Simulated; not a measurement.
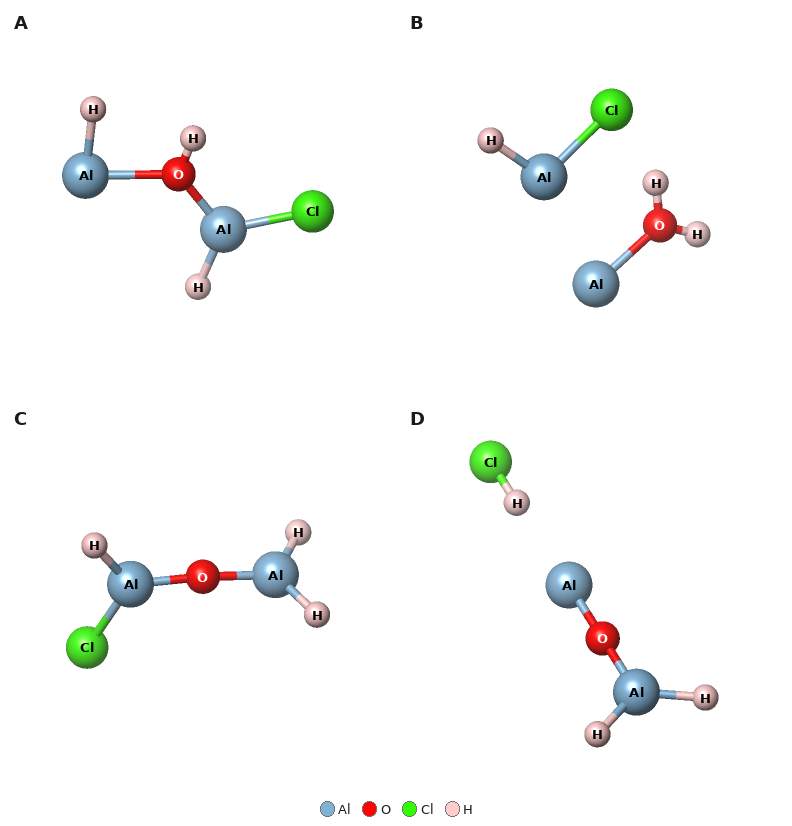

4 stationary structures of one formula. Geometries: PBE0-D4/def2-TZVP. Electronic energies: RHF-CCSD(T) (frozen core)/def2-TZVPP, without zero-point energy. No frequency run is at hand to confirm each as a minimum. Each is one conformer, not always the lowest.

> Which is lowest in energy, and by how much?

C is lowest (Cs); D lies 209.6 kJ/mol above it, A lies 227.2 kJ/mol above it (Cs), B lies 337.9 kJ/mol above it (Cs).

Timing: 4 timed runs behind this (CCSD(T)/def2-TZVPP; inputs of 7 atoms) took 36 to 43 s of wall time each, on 2 threads of Arm Neoverse V2. The hosts were shared, and the program was a development build.
